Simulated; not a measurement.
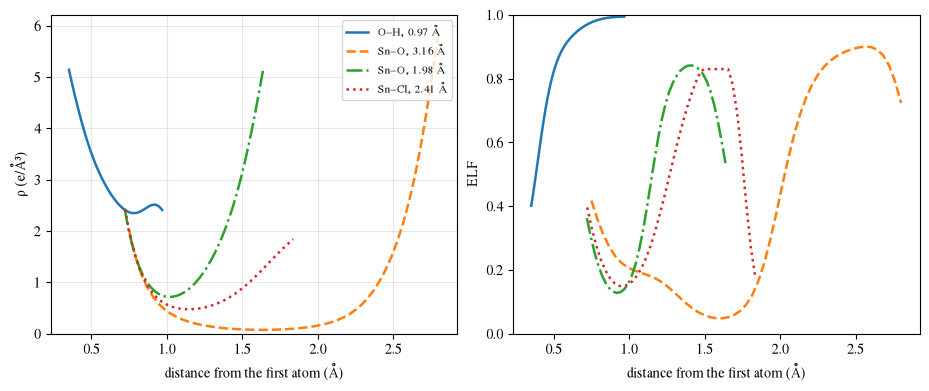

Figure 1: ClH3OSn···H2O. Electron density and electron localisation function along straight lines between neighbouring atoms. The curves leave out the atomic cores.

Core potentials replace the inner electrons of Sn; not at a stationary point (largest force 0.7 eV/Å).

Theory: RKS B3LYP-D4/def2-SVP.

```xyz
9

Sn   -0.1075   -0.1959   -0.1090
Cl   -0.2732   -0.2383    2.2916
H     1.5206   -0.0769   -0.5870
O    -1.1406    1.3568   -0.7888
H    -2.0833    1.1396   -0.8339
H    -0.9262   -1.6361   -0.5811
O     1.3192    2.3029    1.1883
H     2.1311    1.9297    1.5608
H     0.6596    2.1236    1.8979
```

What can be read from the curves?

O–H (0.97 Å): ρ is about 3.6 e/Å³ halfway; the ELF climbs to about 1 towards the hydrogen, as it does in any bond to H; an ordinary covalent bond to hydrogen.
Sn1···O7 (3.16 Å): the density falls to about 0.07 e/Å³ on the way; the ELF dips to about 0.05 between them.
Sn–O (1.98 Å): ρ is about 0.72 e/Å³ halfway; the ELF peaks at about 0.85 in the valence shell of O, 0.6 Å from its nucleus, and drops to about 0.15 between the two atoms.
Sn–Cl (2.41 Å): ρ at the midpoint is about 0.49 e/Å³; the ELF peaks at about 0.85 in the valence shell of Cl, 0.9 Å from its nucleus, and drops to about 0.15 between the two atoms.

Run time: the B3LYP-D4/def2-SVP relaxation behind this (9 atoms in its input) took 23 s (wall time) on 2 threads of Arm Neoverse V2, with a peak memory of 0.22 GiB. The command was `dft run input.yaml --threads 2 --pin off --max-ram 3072MiB --backend cpu --events-out ev --progress --plain --runs-dir out`. The host was shared, so the time is rough. The program was a development build.
